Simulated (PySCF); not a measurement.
C₄H₁₃NOSi₂ (SMILES N[SiH2]CC(=O)CC[SiH3])

```xyz
21

N    -3.5305    1.0224   -0.2495
Si   -1.8132    1.1559   -0.2174
C    -1.2793   -0.1594    1.0680
C     0.1973   -0.2738    0.9896
O     0.9443    0.4731    1.5818
C     0.7063   -1.3652    0.0717
C     2.1934   -1.2223   -0.2269
Si    2.6005    0.3386   -1.2353
H    -4.0461    0.9909    0.6158
H    -4.0422    1.5585   -0.9304
H    -1.2528    2.4522    0.1779
H    -1.3766    0.7897   -1.5660
H    -1.7675   -1.1067    0.8547
H    -1.5704    0.1870    2.0582
H     0.5053   -2.3206    0.5707
H     0.1153   -1.3507   -0.8469
H     2.7336   -1.1946    0.7203
H     2.5360   -2.1105   -0.7619
H     4.0566    0.4009   -1.3913
H     1.9823    0.1864   -2.5618
H     2.0988    1.5650   -0.6285
```

Geometry: GFN2-xTB.

Theory: PySCF, PBE0/pcSseg-1, SCF density, gas phase, non-relativistic.

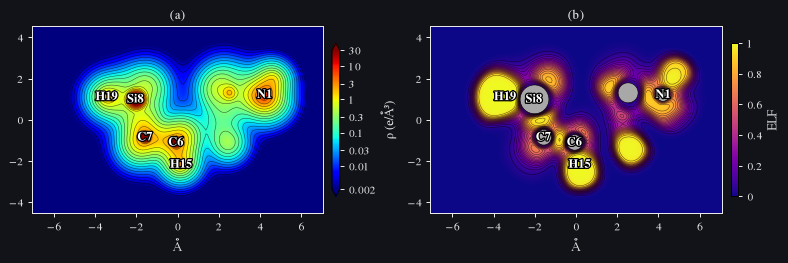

Figure 1. (a) electron density; (b) ELF on the plane of atoms C7, C6 and H15. Grey discs cover the atomic cores in the ELF map.

**What does the map show?**

- The section cuts through N, C, Si and H sites.
- C–Si (1.90 Å): ρ at the midpoint is about 0.92 e/Å³; the ELF peaks at about 0.95 between the atoms; a shared electron pair.
- C–C (1.52 Å): the density is about 1.6 e/Å³ at the midpoint; the ELF peaks at about 0.95 between the atoms; localised, covalent bonding.
- C–H (1.10 Å): ρ at the midpoint is about 1.9 e/Å³; the ELF climbs to about 1 towards the hydrogen, as it does in any bond to H: a covalent bond by its length.
- The ELF also peaks beside N1, away from the bonds: lone-pair regions.

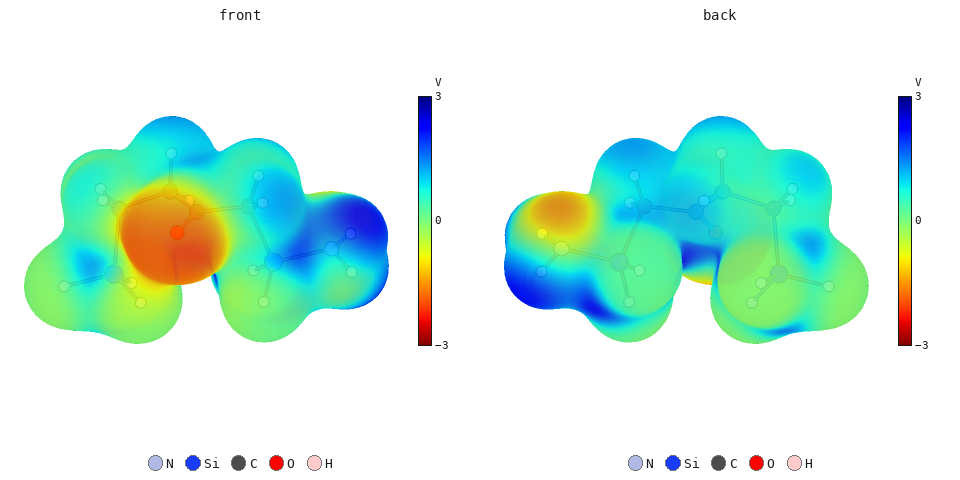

Figure 2. The electrostatic potential painted on the density surface at 0.004 e/bohr³, seen from the front and from behind; red is negative and blue positive.

**Which sites attract a positive test charge, and which a negative one?**

A positive charge is drawn to the negative regions and a negative charge to the positive ones. The most negative region (about −2.0 V) lies over O5, the most positive (about +2.3 V) over Si2, H9 and H10. O5 is a likely acceptor of a hydrogen bond.

**What dipole moment does the calculation give?**

Its dipole moment is 3.33 D.

Time and hardware: the PBE0/pcSseg-1 NMR shielding run behind this (21 atoms in its input) took 58 s of wall time on one thread of Arm Neoverse V1, with a peak memory of 0.92 GiB. The host was shared, so the time is rough.
